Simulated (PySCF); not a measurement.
# C₂H₆Te: NMR shieldings

Aim: compute the NMR shieldings of C₂H₆Te (`C[Te]C`).

Computed with PySCF 2.14.0 and routines of our own; the level stands in each step. Atoms count from 0.

### 1 The system as given

9 atoms, charge 0, multiplicity 1; geometry from: GFN2-xTB.

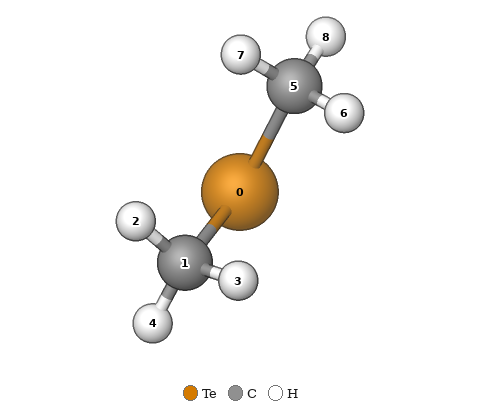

The starting geometry (tellurium orange, carbon grey, hydrogen white).

### 2 NMR shieldings: PBE/pcSseg-1 Te:us-x2c-TZVPall-2c, spin–orbit

Job settings and geometry (Å):

```
{"job": {"xc": "PBE", "basis": {"default": "pcSseg-1", "Te": "us-x2c-TZVPall-2c"}, "rel": "so", "kind": "hnmr"}, "charge": 0, "multiplicity": 1}
Te     0.005550     0.008920    -1.491420
C      1.559970    -0.016730     0.010540
H      1.485120    -0.911570     0.615620
H      1.479070     0.856440     0.644940
H      2.516550    -0.005850    -0.492760
C     -1.561000     0.018000    -0.004310
H     -1.501390     0.913020     0.602350
H     -1.468990    -0.855330     0.628630
H     -2.514880    -0.006890    -0.513590
```

Level: PBE/pcSseg-1 Te:us-x2c-TZVPall-2c GIAO NMR shielding, X2C with spin-orbit coupling, screened-nuclear two-electron part, Gaussian nuclei, gas phase.

Command:

```bash
$ OMP_NUM_THREADS=1 python heavy_run.py task.json out
```

The driver reads the jobs from task.json and runs them one after another.

What it wrote:

```text
spin-free SCF
coarse grid: 33224 points
cycle   1  E = -6872.9879282187  dE = -3.319e-01  |g| = 5.067e-01  |ddm| = 1.508e+01
cycle   2  E = -6872.8472890400  dE =  1.406e-01  |g| = 8.396e-01  |ddm| = 1.141e+00
cycle   3  E = -6873.0425816681  dE = -1.953e-01  |g| = 1.609e-01  |ddm| = 8.561e-01
cycle   4  E = -6873.0480206256  dE = -5.439e-03  |g| = 4.630e-02  |ddm| = 2.197e-01
cycle   5  E = -6873.0483093017  dE = -2.887e-04  |g| = 6.987e-03  |ddm| = 3.690e-02
cycle   6  E = -6873.0483174039  dE = -8.102e-06  |g| = 1.223e-03  |ddm| = 7.403e-03
final grid: 68696 points
cycle   7  E = -6873.0457241769  dE = -1.175e-06  |g| = 2.620e-03  |ddm| = 2.980e-03
cycle   8  E = -6873.0457233734  dE =  8.035e-07  |g| = 2.580e-03  |ddm| = 3.908e-03
cycle   9  E = -6873.0457241807  dE = -8.072e-07  |g| = 1.233e-03  |ddm| = 3.348e-03
cycle  10  E = -6873.0457244890  dE = -3.083e-07  |g| = 5.575e-04  |ddm| = 1.428e-03
cycle  11  E = -6873.0457245474  dE = -5.846e-08  |g| = 1.060e-05  |ddm| = 4.932e-04
cycle  12  E = -6873.0457245474  dE = -2.092e-11  |g| = 6.020e-06  |ddm| = 1.759e-05
converged SCF energy = -6873.0457245474
two-component SCF
cycle   1  E = -6872.2166649881  dE = -6.872e+03  |FDS-SDF| = 5.324e+01
cycle   2  E = -6874.1244754419  dE = -1.908e+00  |FDS-SDF| = 8.305e-02
cycle   3  E = -6874.1244808272  dE = -5.385e-06  |FDS-SDF| = 1.412e-02
cycle   4  E = -6874.1244808983  dE = -7.109e-08  |FDS-SDF| = 8.342e-03
cycle   5  E = -6874.1244859341  dE = -5.036e-06  |FDS-SDF| = 1.893e-03
cycle   6  E = -6874.1244865726  dE = -6.385e-07  |FDS-SDF| = 7.258e-04
cycle   7  E = -6874.1244866783  dE = -1.057e-07  |FDS-SDF| = 8.316e-05
cycle   8  E = -6874.1244866804  dE = -2.135e-09  |FDS-SDF| = 1.126e-05
converged, E = -6874.1244866804

Field gradients (au) and densities at the nuclei (bohr^-3)
atom        Vxx        Vyy        Vzz        centre      nuclear mean
  0 Te     3.2283     7.3634   -10.5917     208576.520     206804.027
  1 C     -0.0922    -0.1130     0.2052        114.409        114.409
  2 H     -0.1619    -0.1647     0.3266          0.384          0.384
  3 H     -0.1624    -0.1651     0.3274          0.384          0.384
  4 H     -0.1643    -0.1666     0.3310          0.384          0.384
  5 C     -0.0914    -0.1129     0.2043        114.409        114.409
  6 H     -0.1617    -0.1647     0.3263          0.384          0.384
  7 H     -0.1622    -0.1649     0.3271          0.384          0.384
  8 H     -0.1638    -0.1660     0.3297          0.383          0.383
without picture change
  0 Te                         -11.5325                    436914.833

Core orbital energies (eV)
atom   shell        mean    spread
  0 Te 1s       -31563.070   0.000
  0 Te 2s        -4839.454   0.000
  0 Te 3s         -962.330   0.000
  0 Te 4s         -162.941   0.000
  0 Te 5s          -15.573   0.000
  0 Te 2p1/2     -4533.322   0.000
  0 Te 2p3/2     -4260.516   0.038
  0 Te 3p1/2      -836.741   0.000
  0 Te 3p3/2      -785.753   0.094
  0 Te 4p1/2      -119.839   0.000
  0 Te 4p3/2      -110.134   0.222
  0 Te 3d3/2      -564.339   0.087
  0 Te 3d5/2      -553.843   0.114
  0 Te 4d3/2       -41.359   0.271
  0 Te 4d5/2       -39.901   0.350

vertical triplet (scalar unrestricted SCF): 3.220 eV

Shielding tensors (ppm)
atom      isotropic    diamagn.    paramagn.     s11        s22        s33       span
  0 Te     3691.96     4975.36    -1283.40    2508.74    4143.27    4423.88    1915.14
  1 C       203.93      246.18      -42.25     164.80     180.48     266.52     101.72
  2 H        29.31       30.02       -0.71      22.26      26.74      38.92      16.65
  3 H        29.34       30.09       -0.75      22.27      26.77      38.98      16.71
  4 H        30.26       28.27        1.99      24.13      26.07      40.57      16.45
  5 C       203.97      246.23      -42.26     164.87     180.40     266.63     101.76
  6 H        29.27       30.00       -0.73      22.21      26.72      38.89      16.68
  7 H        29.34       30.12       -0.78      22.23      26.79      39.01      16.78
  8 H        30.24       28.26        1.98      24.11      26.06      40.54      16.43
```

Wall time 35 s (1 thread of Arm Neoverse V1, shared host); peak memory 0.78 GiB.

From this job:

```csv
quantity,value
energy from spin-orbit coupling,-1.0788 Eh
```

### 3 NMR shieldings: PBE/pcSseg-1 Te:us-x2c-TZVPall-2c, spin-free

Settings changed since step 2:

```diff
@@ -1,2 +1,2 @@
-{"job": {"xc": "PBE", "basis": {"default": "pcSseg-1", "Te": "us-x2c-TZVPall-2c"}, "rel": "so", "kind": "hnmr"}, "charge": 0, "multiplicity": 1}
+{"job": {"xc": "PBE", "basis": {"default": "pcSseg-1", "Te": "us-x2c-TZVPall-2c"}, "rel": "sf", "kind": "hnmr"}, "charge": 0, "multiplicity": 1}
 Te     0.005550     0.008920    -1.491420
```

Method: PBE/pcSseg-1 Te:us-x2c-TZVPall-2c GIAO NMR shielding, spin-free X2C, Gaussian nuclei, gas phase.

What it wrote:

```text
spin-free SCF
coarse grid: 33224 points
cycle   1  E = -6872.9879282187  dE = -3.319e-01  |g| = 5.067e-01  |ddm| = 1.508e+01
cycle   2  E = -6872.8472890400  dE =  1.406e-01  |g| = 8.396e-01  |ddm| = 1.141e+00
cycle   3  E = -6873.0425816681  dE = -1.953e-01  |g| = 1.609e-01  |ddm| = 8.561e-01
cycle   4  E = -6873.0480206256  dE = -5.439e-03  |g| = 4.630e-02  |ddm| = 2.197e-01
cycle   5  E = -6873.0483093017  dE = -2.887e-04  |g| = 6.987e-03  |ddm| = 3.690e-02
cycle   6  E = -6873.0483174039  dE = -8.102e-06  |g| = 1.223e-03  |ddm| = 7.403e-03
final grid: 68696 points
cycle   7  E = -6873.0457241769  dE = -1.175e-06  |g| = 2.620e-03  |ddm| = 2.980e-03
cycle   8  E = -6873.0457233734  dE =  8.035e-07  |g| = 2.580e-03  |ddm| = 3.908e-03
cycle   9  E = -6873.0457241807  dE = -8.072e-07  |g| = 1.233e-03  |ddm| = 3.348e-03
cycle  10  E = -6873.0457244890  dE = -3.083e-07  |g| = 5.575e-04  |ddm| = 1.428e-03
cycle  11  E = -6873.0457245474  dE = -5.846e-08  |g| = 1.060e-05  |ddm| = 4.932e-04
cycle  12  E = -6873.0457245474  dE = -2.092e-11  |g| = 6.020e-06  |ddm| = 1.759e-05
converged SCF energy = -6873.0457245474
check of the scalar solution
cycle   1  E = -6873.0457245475  dE = -6.873e+03  |FDS-SDF| = 5.919e+00
cycle   2  E = -6873.0473602248  dE = -1.636e-03  |FDS-SDF| = 3.543e-03
cycle   3  E = -6873.0473602251  dE = -2.519e-10  |FDS-SDF| = 1.669e-04
cycle   4  E = -6873.0473602233  dE =  1.826e-09  |FDS-SDF| = 1.684e-04
cycle   5  E = -6873.0473602255  dE = -2.296e-09  |FDS-SDF| = 5.143e-05
converged, E = -6873.0473602255

Field gradients (au) and densities at the nuclei (bohr^-3)
atom        Vxx        Vyy        Vzz        centre      nuclear mean
  0 Te     3.2243     7.4100   -10.6343     208434.257     206661.766
  1 C     -0.0935    -0.1145     0.2080        114.408        114.408
  2 H     -0.1619    -0.1646     0.3265          0.384          0.384
  3 H     -0.1624    -0.1650     0.3273          0.384          0.384
  4 H     -0.1642    -0.1667     0.3309          0.384          0.384
  5 C     -0.0926    -0.1144     0.2070        114.408        114.408
  6 H     -0.1617    -0.1646     0.3263          0.384          0.384
  7 H     -0.1622    -0.1648     0.3270          0.384          0.384
  8 H     -0.1636    -0.1660     0.3297          0.383          0.383
without picture change
  0 Te                         -11.5901                    436932.258

Core orbital energies (eV)
atom   shell        mean    spread
  0 Te 1s       -31565.008   0.000
  0 Te 2s        -4839.833   0.000
  0 Te 3s         -962.430   0.000
  0 Te 4s         -162.976   0.000
  0 Te 5s          -15.585   0.000
  0 Te 2p        -4347.926   0.063
  0 Te 3p         -802.144   0.156
  0 Te 4p         -113.263   0.365
  0 Te 3d         -558.094   0.126
  0 Te 4d          -40.506   0.394

Shielding tensors (ppm)
atom      isotropic    diamagn.    paramagn.     s11        s22        s33       span
  0 Te     2569.23     5418.71    -2849.49    1736.76    2453.10    3517.82    1781.07
  1 C       177.11      246.12      -69.01     158.13     185.20     188.01      29.88
  2 H        29.98       29.95        0.03      23.38      27.42      39.14      15.77
  3 H        30.01       30.02       -0.01      23.40      27.46      39.18      15.78
  4 H        30.65       28.25        2.40      24.42      27.00      40.54      16.12
  5 C       177.20      246.17      -68.97     158.17     185.46     187.98      29.81
  6 H        29.95       29.93        0.02      23.33      27.40      39.13      15.80
  7 H        30.01       30.06       -0.04      23.37      27.48      39.19      15.82
  8 H        30.63       28.24        2.39      24.41      26.98      40.50      16.10
```

Wall time 12 s (1 thread of Arm Neoverse V1, shared host); peak memory 0.79 GiB.

### 4 NMR shieldings: PBE/pcSseg-1 Te:us-x2c-TZVPall-2c in water, spin–orbit

Settings changed since step 3:

```diff
@@ -1,2 +1,2 @@
-{"job": {"xc": "PBE", "basis": {"default": "pcSseg-1", "Te": "us-x2c-TZVPall-2c"}, "rel": "sf", "kind": "hnmr"}, "charge": 0, "multiplicity": 1}
+{"job": {"xc": "PBE", "basis": {"default": "pcSseg-1", "Te": "us-x2c-TZVPall-2c"}, "rel": "so", "solvent": "water", "kind": "hnmr"}, "charge": 0, "multiplicity": 1}
 Te     0.005550     0.008920    -1.491420
```

With the program's defaults for keys left out, this is: PBE/pcSseg-1 Te:us-x2c-TZVPall-2c GIAO NMR shielding, X2C with spin-orbit coupling, screened-nuclear two-electron part, Gaussian nuclei, IEF-PCM water.

What it wrote:

```text
spin-free SCF
coarse grid: 33224 points
cycle   1  E = -6872.9925948866  dE = -3.362e-01  |g| = 5.017e-01  |ddm| = 1.508e+01
cycle   2  E = -6872.8707263396  dE =  1.219e-01  |g| = 7.955e-01  |ddm| = 1.110e+00
cycle   3  E = -6873.0491772684  dE = -1.785e-01  |g| = 1.226e-01  |ddm| = 7.719e-01
cycle   4  E = -6873.0519431231  dE = -2.766e-03  |g| = 4.360e-02  |ddm| = 1.731e-01
cycle   5  E = -6873.0521385786  dE = -1.955e-04  |g| = 6.817e-03  |ddm| = 3.548e-02
cycle   6  E = -6873.0521438368  dE = -5.258e-06  |g| = 1.395e-03  |ddm| = 5.981e-03
final grid: 68696 points
cycle   7  E = -6873.0495501967  dE = -1.250e-06  |g| = 2.725e-03  |ddm| = 3.690e-03
cycle   8  E = -6873.0495499125  dE =  2.842e-07  |g| = 2.384e-03  |ddm| = 4.270e-03
cycle   9  E = -6873.0495504962  dE = -5.837e-07  |g| = 7.104e-04  |ddm| = 2.972e-03
cycle  10  E = -6873.0495505388  dE = -4.257e-08  |g| = 4.225e-04  |ddm| = 8.566e-04
cycle  11  E = -6873.0495505814  dE = -4.260e-08  |g| = 1.578e-05  |ddm| = 3.424e-04
cycle  12  E = -6873.0495505814  dE = -3.820e-11  |g| = 4.703e-06  |ddm| = 1.590e-05
converged SCF energy = -6873.0495505814
two-component SCF
cycle   1  E = -6872.2204875229  dE = -6.872e+03  |FDS-SDF| = 5.324e+01
cycle   2  E = -6874.1282167878  dE = -1.908e+00  |FDS-SDF| = 8.304e-02
cycle   3  E = -6874.1282222531  dE = -5.465e-06  |FDS-SDF| = 1.415e-02
cycle   4  E = -6874.1282231613  dE = -9.082e-07  |FDS-SDF| = 8.306e-03
cycle   5  E = -6874.1282277216  dE = -4.560e-06  |FDS-SDF| = 1.160e-03
cycle   6  E = -6874.1282278959  dE = -1.743e-07  |FDS-SDF| = 2.241e-04
cycle   7  E = -6874.1282279028  dE = -6.940e-09  |FDS-SDF| = 5.725e-05
converged, E = -6874.1282279028

Field gradients (au) and densities at the nuclei (bohr^-3)
atom        Vxx        Vyy        Vzz        centre      nuclear mean
  0 Te     2.9555     7.0275    -9.9830     208576.172     206803.682
  1 C     -0.1069    -0.1246     0.2314        114.411        114.411
  2 H     -0.1615    -0.1638     0.3253          0.383          0.383
  3 H     -0.1620    -0.1641     0.3261          0.383          0.383
  4 H     -0.1631    -0.1663     0.3294          0.382          0.382
  5 C     -0.1061    -0.1245     0.2305        114.411        114.411
  6 H     -0.1613    -0.1638     0.3251          0.383          0.383
  7 H     -0.1618    -0.1639     0.3257          0.383          0.383
  8 H     -0.1625    -0.1656     0.3281          0.382          0.382
without picture change
  0 Te                         -10.8745                    436914.094

Core orbital energies (eV)
atom   shell        mean    spread
  0 Te 1s       -31563.084   0.000
  0 Te 2s        -4839.468   0.000
  0 Te 3s         -962.344   0.000
  0 Te 4s         -162.955   0.000
  0 Te 5s          -15.563   0.000
  0 Te 2p1/2     -4533.335   0.000
  0 Te 2p3/2     -4260.530   0.036
  0 Te 3p1/2      -836.755   0.000
  0 Te 3p3/2      -785.767   0.089
  0 Te 4p1/2      -119.852   0.000
  0 Te 4p3/2      -110.148   0.208
  0 Te 3d3/2      -564.353   0.083
  0 Te 3d5/2      -553.857   0.108
  0 Te 4d3/2       -41.372   0.255
  0 Te 4d5/2       -39.915   0.329

Shielding tensors (ppm)
atom      isotropic    diamagn.    paramagn.     s11        s22        s33       span
  0 Te     3804.21     4975.94    -1171.73    2788.41    4078.12    4546.10    1757.68
  1 C       202.65      246.30      -43.64     165.51     183.77     258.67      93.16
  2 H        29.25       29.85       -0.60      22.21      26.60      38.94      16.74
  3 H        29.29       29.92       -0.64      22.21      26.64      39.01      16.80
  4 H        30.10       28.03        2.08      23.76      25.92      40.63      16.88
  5 C       202.70      246.35      -43.64     165.59     183.69     258.83      93.24
  6 H        29.22       29.83       -0.61      22.16      26.58      38.92      16.76
  7 H        29.29       29.95       -0.67      22.16      26.66      39.03      16.87
  8 H        30.08       28.01        2.08      23.74      25.91      40.60      16.85
```

Run time: 31 s. Hardware: 1 thread of Arm Neoverse V1, shared host; peak memory 0.8 GiB.

Key values:

```csv
quantity,value
energy from spin-orbit coupling,-1.0787 Eh
```

### 5 NMR shieldings: PBE/pcSseg-1 Te:us-x2c-TZVPall-2c in water, spin-free

Settings changed since step 4:

```diff
@@ -1,2 +1,2 @@
-{"job": {"xc": "PBE", "basis": {"default": "pcSseg-1", "Te": "us-x2c-TZVPall-2c"}, "rel": "so", "solvent": "water", "kind": "hnmr"}, "charge": 0, "multiplicity": 1}
+{"job": {"xc": "PBE", "basis": {"default": "pcSseg-1", "Te": "us-x2c-TZVPall-2c"}, "rel": "sf", "solvent": "water", "kind": "hnmr"}, "charge": 0, "multiplicity": 1}
 Te     0.005550     0.008920    -1.491420
```

Level: PBE/pcSseg-1 Te:us-x2c-TZVPall-2c GIAO NMR shielding, spin-free X2C, Gaussian nuclei, IEF-PCM water.

What it wrote:

```text
spin-free SCF
coarse grid: 33224 points
cycle   1  E = -6872.9925948866  dE = -3.362e-01  |g| = 5.017e-01  |ddm| = 1.508e+01
cycle   2  E = -6872.8707263396  dE =  1.219e-01  |g| = 7.955e-01  |ddm| = 1.110e+00
cycle   3  E = -6873.0491772684  dE = -1.785e-01  |g| = 1.226e-01  |ddm| = 7.719e-01
cycle   4  E = -6873.0519431231  dE = -2.766e-03  |g| = 4.360e-02  |ddm| = 1.731e-01
cycle   5  E = -6873.0521385786  dE = -1.955e-04  |g| = 6.817e-03  |ddm| = 3.548e-02
cycle   6  E = -6873.0521438368  dE = -5.258e-06  |g| = 1.395e-03  |ddm| = 5.981e-03
final grid: 68696 points
cycle   7  E = -6873.0495501967  dE = -1.250e-06  |g| = 2.725e-03  |ddm| = 3.690e-03
cycle   8  E = -6873.0495499125  dE =  2.842e-07  |g| = 2.384e-03  |ddm| = 4.270e-03
cycle   9  E = -6873.0495504962  dE = -5.837e-07  |g| = 7.104e-04  |ddm| = 2.972e-03
cycle  10  E = -6873.0495505388  dE = -4.257e-08  |g| = 4.225e-04  |ddm| = 8.566e-04
cycle  11  E = -6873.0495505814  dE = -4.260e-08  |g| = 1.578e-05  |ddm| = 3.424e-04
cycle  12  E = -6873.0495505814  dE = -3.820e-11  |g| = 4.703e-06  |ddm| = 1.590e-05
converged SCF energy = -6873.0495505814
check of the scalar solution
cycle   1  E = -6873.0495505814  dE = -6.873e+03  |FDS-SDF| = 5.919e+00
cycle   2  E = -6873.0511862152  dE = -1.636e-03  |FDS-SDF| = 3.542e-03
cycle   3  E = -6873.0511862156  dE = -4.384e-10  |FDS-SDF| = 1.628e-04
cycle   4  E = -6873.0511862147  dE =  9.541e-10  |FDS-SDF| = 1.522e-04
cycle   5  E = -6873.0511862163  dE = -1.630e-09  |FDS-SDF| = 3.636e-05
converged, E = -6873.0511862163

Field gradients (au) and densities at the nuclei (bohr^-3)
atom        Vxx        Vyy        Vzz        centre      nuclear mean
  0 Te     2.9463     7.0599   -10.0062     208433.907     206661.419
  1 C     -0.1082    -0.1261     0.2343        114.410        114.410
  2 H     -0.1615    -0.1637     0.3251          0.383          0.383
  3 H     -0.1620    -0.1640     0.3260          0.383          0.383
  4 H     -0.1630    -0.1663     0.3293          0.382          0.382
  5 C     -0.1074    -0.1260     0.2334        114.410        114.410
  6 H     -0.1613    -0.1637     0.3250          0.383          0.383
  7 H     -0.1618    -0.1638     0.3256          0.383          0.383
  8 H     -0.1624    -0.1657     0.3281          0.382          0.382
without picture change
  0 Te                         -10.9114                    436931.508

Core orbital energies (eV)
atom   shell        mean    spread
  0 Te 1s       -31565.024   0.000
  0 Te 2s        -4839.849   0.000
  0 Te 3s         -962.447   0.000
  0 Te 4s         -162.992   0.000
  0 Te 5s          -15.577   0.000
  0 Te 2p        -4347.942   0.060
  0 Te 3p         -802.160   0.148
  0 Te 4p         -113.279   0.343
  0 Te 3d         -558.110   0.119
  0 Te 4d          -40.522   0.369

Shielding tensors (ppm)
atom      isotropic    diamagn.    paramagn.     s11        s22        s33       span
  0 Te     2692.30     5419.26    -2726.95    1981.28    2474.53    3621.09    1639.81
  1 C       177.47      246.20      -68.74     157.16     185.85     189.39      32.24
  2 H        29.86       29.79        0.07      23.21      27.23      39.13      15.92
  3 H        29.89       29.86        0.03      23.23      27.27      39.16      15.93
  4 H        30.49       28.00        2.49      24.08      26.80      40.60      16.52
  5 C       177.57      246.26      -68.68     157.22     186.19     189.31      32.09
  6 H        29.83       29.77        0.07      23.17      27.21      39.12      15.95
  7 H        29.89       29.89        0.00      23.20      27.30      39.18      15.98
  8 H        30.47       27.99        2.49      24.07      26.78      40.57      16.50
```

It took 12 s on 1 thread of Arm Neoverse V1, shared host; peak memory 0.8 GiB.

(Part 1 of 2 ends here.)
